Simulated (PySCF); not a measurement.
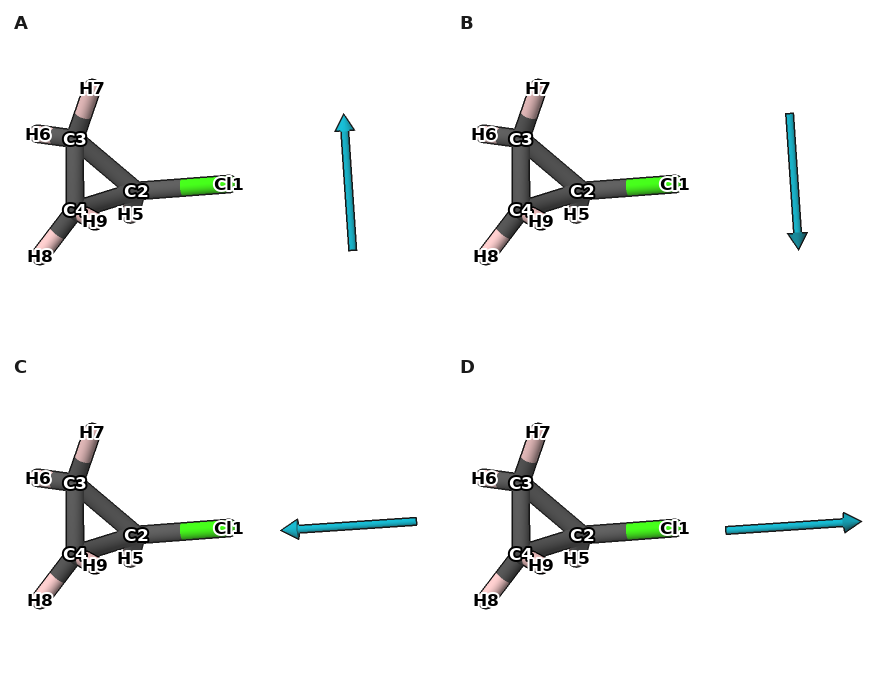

The same molecule four times, each with an arrow. Geometry: a frame of a GFN2-xTB molecular-dynamics simulation, not a minimum. Level of theory: PBE0/def2-SVPD, gas phase (PySCF 2.14.0).

Which arrow points along the dipole moment, from the negative to the positive end?

Answer. C. The dipole moment is 2.00 D; it points from the side of Cl1 to the side of H6, H8 (the outermost atoms at the two ends).

Run time: the TDDFT PBE0/def2-SVPD run behind this (9 atoms in its input) took 15 s of wall time on one thread (processor not recorded).
